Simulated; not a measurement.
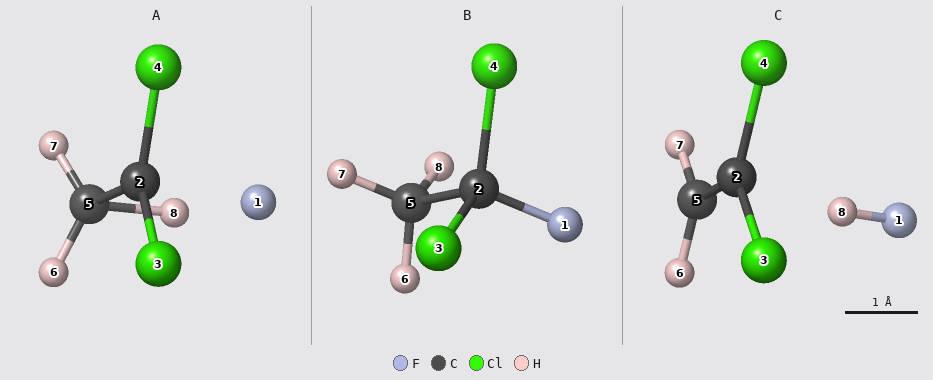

Three geometries of C2H3Cl2F: a saddle point and the two minima that it joins, in shuffled order. A ball-and-stick model, seen from a free direction. Sticks join atoms that are closer than about 1.2 times the sum of their covalent radii (a little more with hydrogen).

Stationary points at PBE0-D4/def2-TZVP, single-point energies with CCSD(T)/CBS, BHLYP-D4, CCSD(T) (def2-TZVPP where no basis is named). The energies are electronic, without zero-point or thermal terms, and both ends are the minima reached downhill from the saddle, with any fragments still in contact. CCSD(T)/CBS stands for a frozen-core estimate: MP2 correlation extrapolated from def2-TZVPP and def2-QZVPP, CCSD(T) minus MP2 from the smaller set.

Question: Which frame is the transition state, what reaction does it lead through, and what barrier is to be expected?

Answer: Frame A is the saddle point. Counted by bonded pieces, B holds C₂H₃Cl₂F and C holds C₂H₂Cl₂ + HF. From B over the saddle to C, a bond forms: F1–H8 (2.59 → 1.31 → 0.93 Å). Bonds break: F1–C2 (1.35 → 2.00 → 3.26 Å), C5–H8 (1.09 → 1.28 → 2.15 Å). The saddle has one imaginary mode, 1734i cm⁻¹. With CCSD(T)/CBS the barrier is 69.7 kcal/mol from B and 54.1 kcal/mol from C, and C lies 15.6 kcal/mol above B.

```
      level  barrier from B (kcal/mol)  barrier from C (kcal/mol)  C less B (kcal/mol)
CCSD(T)/CBS                       69.7                       54.1                 15.6
   BHLYP-D4                       73.9                       55.5                 18.4
    CCSD(T)                       70.5                       54.8                 15.7
```

Against CCSD(T)/CBS, CCSD(T) comes closest on the barrier from B (+0.8 kcal/mol) and BHLYP-D4 misses most (+4.2 kcal/mol).

Wall-clock times with 8 atoms in the input, where recorded: BHLYP-D4/def2-TZVPP (3 runs), 1.9 to 2.1 s each; CCSD(T)/def2-TZVPP (3 runs), 84 to 92 s each; PBE0-D4/def2-TZVP vibrational analysis (3 runs), 87 to 89 s each. They ran on 4 threads (processor not recorded). This isn't a like-for-like benchmark. The program was a development build.
